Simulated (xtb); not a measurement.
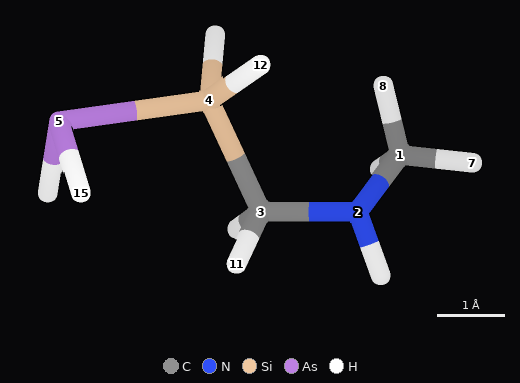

Figure 1. The structure (stick view, seen at a tilt; atoms are numbered from 1 in the order of the input). Bond lengths as drawn: As–H 1.50 Å, As–Si 2.34 Å, C–H 1.09 to 1.11 Å, C–N 1.45 Å, C–Si 1.92 Å, H–N 1.02 Å and H–Si 1.47 to 1.48 Å.

**Frequency calculation of C₂H₁₀AsNSi (part 1 of 2)**

System: C₂H₁₀AsNSi, SMILES CNC[SiH2][AsH2].
Method: GFN2-xTB (xtb 6.7.1).

The geometry was optimised with GFN2-xTB.

The program's output:
```
* xtb version 6.7.1
   ID    Z sym.   atoms
    1    6 C      1, 3
    2    7 N      2
    3   14 Si     4
    4   33 As     5
    5    1 H      6-15

           -------------------------------------------------
          |                Calculation Setup                |
           -------------------------------------------------

          program call               : xtb -I input.inp --hess --gfn2 -- mol.xyz
          coordinate file            : mol.xyz
          omp threads                :                     1

           -------------------------------------------------
          |                 G F N 2 - x T B                 |
           -------------------------------------------------

      * Hamiltonian:
        H0-scaling (s, p, d)           1.850000    2.230000    2.230000
        zeta-weighting                 0.500000
      * Dispersion:
        s8                             2.700000
        a1                             0.520000
        a2                             5.000000
        s9                             5.000000
      * Repulsion:
        kExp                           1.500000    1.000000
        rExp                           1.000000
      * Coulomb:
        alpha                          2.000000
        third order                    shell-resolved
        anisotropic                    true
        a3                             3.000000
        a5                             4.000000
        cn-shift                       1.200000
        cn-exp                         4.000000
        max-rad                        5.000000

          ...................................................
          :                      SETUP                      :
          :.................................................:
          :  # basis functions                  42          :
          :  # atomic orbitals                  40          :
          :  # shells                           22          :
          :  # electrons                        32          :
          :  max. iterations                   250          :
          :  Hamiltonian                  GFN2-xTB          :
          :  restarted?                      false          :
          :  GBSA solvation                  false          :
          :  PC potential                    false          :
          :  electronic temp.          300.0000000     K    :
          :  accuracy                    1.0000000          :
          :  -> integral cutoff          0.2500000E+02      :
          :  -> integral neglect         0.1000000E-07      :
          :  -> SCF convergence          0.1000000E-05 Eh   :
          :  -> wf. convergence          0.1000000E-03 e    :
          :  Broyden damping             0.4000000          :
          :  net charge                          0          :
          :  unpaired electrons                  0          :
          ...................................................

 iter      E             dE          RMSdq      gap      omega  full diag
   1    -16.4023796 -0.164024E+02  0.769E+00    3.26       0.0  T
   2    -16.5070045 -0.104625E+00  0.432E+00    3.85       1.0  T
   3    -16.5368722 -0.298677E-01  0.215E+00    4.33       1.0  T
   4    -16.5377495 -0.877366E-03  0.866E-01    4.26       1.0  T
   5    -16.5384253 -0.675755E-03  0.577E-01    4.35       1.0  T
   6    -16.5387500 -0.324685E-03  0.266E-01    4.31       1.0  T
   7    -16.5387998 -0.498821E-04  0.104E-01    4.29       1.0  T
   8    -16.5388028 -0.290980E-05  0.468E-02    4.29       1.0  T
   9    -16.5388040 -0.126940E-05  0.159E-02    4.29       1.6  T
  10    -16.5388043 -0.246227E-06  0.718E-03    4.28       3.6  T
  11    -16.5388044 -0.112321E-06  0.299E-03    4.28       8.6  T
  12    -16.5388044 -0.374630E-08  0.115E-03    4.28      22.5  T
  13    -16.5388044 -0.427075E-09  0.273E-04    4.28      94.7  T
  14    -16.5388044 -0.137668E-10  0.638E-05    4.28     405.0  T

   *** convergence criteria satisfied after 14 iterations ***

         #    Occupation            Energy/Eh            Energy/eV
      -------------------------------------------------------------
         1        2.0000           -0.7237988             -19.6956
       ...           ...                  ...                  ...
        10        2.0000           -0.4529383             -12.3251
        11        2.0000           -0.4388477             -11.9417
        12        2.0000           -0.4258140             -11.5870
        13        2.0000           -0.4176078             -11.3637
        14        2.0000           -0.4068427             -11.0708
        15        2.0000           -0.3686710             -10.0320
        16        2.0000           -0.3499548              -9.5228 (HOMO)
        17                         -0.1925119              -5.2385 (LUMO)
        18                         -0.1824366              -4.9644
        19                         -0.1653864              -4.5004
        20                         -0.1453798              -3.9560
        21                         -0.1189771              -3.2375
       ...                                ...                  ...
        40                          1.1456175              31.1738
      -------------------------------------------------------------
                  HL-Gap            0.1574428 Eh            4.2842 eV
             Fermi-level           -0.2712333 Eh           -7.3806 eV

 SCC (total)                   0 d,  0 h,  0 min,  0.011 sec
 SCC setup                      ...        0 min,  0.000 sec (  1.039%)
 Dispersion                     ...        0 min,  0.000 sec (  0.641%)
 classical contributions        ...        0 min,  0.000 sec (  0.205%)
 integral evaluation            ...        0 min,  0.002 sec ( 17.239%)
 iterations                     ...        0 min,  0.006 sec ( 51.246%)
 molecular gradient             ...        0 min,  0.003 sec ( 28.619%)
 printout                       ...        0 min,  0.000 sec (  0.900%)

         :::::::::::::::::::::::::::::::::::::::::::::::::::::
         ::                     SUMMARY                     ::
         :::::::::::::::::::::::::::::::::::::::::::::::::::::
         :: total energy             -16.374620310969 Eh    ::
         :: gradient norm              0.000088593964 Eh/a0 ::
         :: HOMO-LUMO gap              4.284237869364 eV    ::
         ::.................................................::
         :: SCC energy               -16.538789143151 Eh    ::
         :: -> isotropic ES            0.020313232357 Eh    ::
         :: -> anisotropic ES          0.002826504497 Eh    ::
         :: -> anisotropic XC          0.010564784637 Eh    ::
         :: -> dispersion             -0.010376582557 Eh    ::
         :: repulsion energy           0.164168832182 Eh    ::
         :: add. restraining           0.000000000000 Eh    ::
         :: total charge               0.000000000000 e     ::
         :::::::::::::::::::::::::::::::::::::::::::::::::::::

           -------------------------------------------------
          |                Numerical Hessian                |
           -------------------------------------------------
step length          :   0.00500
SCC accuracy         :   0.05000
Hessian scale factor :   1.00000
frozen atoms in %    :   0.00000    0
RMS gradient         :   0.00009
estimated CPU  time      0.02 min

writing file <hessian>.

 projected vibrational frequencies (cm⁻¹)
eigval :       -0.00    -0.00    -0.00     0.00     0.00     0.00
eigval :       38.30    62.14    93.55   116.16   194.65   257.34
eigval :      368.08   386.05   414.15   553.98   604.31   670.58
eigval :      679.03   714.69   780.49   801.00   843.99   978.20
eigval :     1006.48  1103.86  1112.67  1182.57  1239.60  1297.41
eigval :     1400.34  1422.67  1466.51  1488.10  1501.43  1896.15
eigval :     1910.47  2139.02  2205.69  2766.48  2841.21  2939.93
eigval :     3006.42  3018.92  3326.52
           -------------------------------------------------
          |                Property Printout                |
           -------------------------------------------------

    * Orbital Energies and Occupations

         #    Occupation            Energy/Eh            Energy/eV
      -------------------------------------------------------------
         1        2.0000           -0.7237989             -19.6956
       ...           ...                  ...                  ...
         4        2.0000           -0.5809224             -15.8077
         5        2.0000           -0.5511587             -14.9978
         6        2.0000           -0.5277557             -14.3610
         7        2.0000           -0.5036991             -13.7064
         8        2.0000           -0.4969750             -13.5234
         9        2.0000           -0.4602761             -12.5247
        10        2.0000           -0.4529383             -12.3251
        11        2.0000           -0.4388479             -11.9417
        12        2.0000           -0.4258141             -11.5870
        13        2.0000           -0.4176079             -11.3637
        14        2.0000           -0.4068427             -11.0708
        15        2.0000           -0.3686710             -10.0320
        16        2.0000           -0.3499547              -9.5228 (HOMO)
        17                         -0.1925121              -5.2385 (LUMO)
        18                         -0.1824367              -4.9644
        19                         -0.1653864              -4.5004
        20                         -0.1453798              -3.9560
        21                         -0.1189772              -3.2375
        22                         -0.0615032              -1.6736
        23                         -0.0557496              -1.5170
        24                          0.0029936               0.0815
        25                          0.0664539               1.8083
        26                          0.0819320               2.2295
        27                          0.0982394               2.6732
       ...                                ...                  ...
        40                          1.1456173              31.1738
      -------------------------------------------------------------
                  HL-Gap            0.1574427 Eh            4.2842 eV
             Fermi-level           -0.2712334 Eh           -7.3806 eV

     #   Z          covCN         q      C6AA      α(0)
     1   6 C        3.692    -0.024    21.189     6.587
     2   7 N        2.686    -0.264    26.841     7.695
     3   6 C        3.638    -0.074    22.315     6.795
     4  14 Si       3.639     0.435    99.226    19.104
     5  33 As       2.867    -0.009   214.538    26.844
     6   1 H        0.923     0.007     2.935     2.679
     7   1 H        0.925     0.036     2.499     2.472
     8   1 H        0.925     0.035     2.522     2.483
     9   1 H        0.860     0.130     1.547     1.948
    10   1 H        0.922    -0.012     3.274     2.830
    11   1 H        0.924     0.015     2.815     2.624
    12   1 H        0.917    -0.085     5.066     3.520
    13   1 H        0.915    -0.100     5.580     3.695
    14   1 H        0.971    -0.045     3.968     3.113
    15   1 H        0.972    -0.044     3.940     3.102

 Mol. C6AA /au·bohr⁶  :       3244.191686
 Mol. C8AA /au·bohr⁸  :     121328.038214
 Mol. α(0) /au        :         95.491033

Wiberg/Mayer (AO) data.
largest (>0.10) Wiberg bond orders for each atom

 ---------------------------------------------------------------------------
     #   Z sym  total        # sym  WBO       # sym  WBO       # sym  WBO
 ---------------------------------------------------------------------------
     1   6 C    3.988 --     2 N    1.032     7 H    0.984     8 H    0.983
                             6 H    0.975
     2   7 N    3.071 --     1 C    1.032     3 C    1.032     9 H    0.957
     3   6 C    3.961 --     2 N    1.032    11 H    0.980    10 H    0.971
                             4 Si   0.852
     4  14 Si   3.594 --     5 As   0.951    12 H    0.868    13 H    0.867
Molecule has no symmetry elements
It seems to be the C1 point group
                             3 C    0.852
     5  33 As   3.087 --    15 H    0.977    14 H    0.977     4 Si   0.951
     6   1 H    1.000 --     1 C    0.975
     7   1 H    0.999 --     1 C    0.984
     8   1 H    0.999 --     1 C    0.983
     9   1 H    0.982 --     2 N    0.957
    10   1 H    1.000 --     3 C    0.971
    11   1 H    1.000 --     3 C    0.980
    12   1 H    0.993 --     4 Si   0.868
    13   1 H    0.990 --     4 Si   0.867
    14   1 H    0.998 --     5 As   0.977
    15   1 H    0.998 --     5 As   0.977
 ---------------------------------------------------------------------------
```

The xtb run behind this (15 atoms in its input) took 0.94 s of wall time on one thread of Intel Xeon at 2.7 GHz. The command was `xtb -I input.inp --hess --gfn2 -- mol.xyz > xtb.out`. The host was shared with other jobs, which can slow a run.
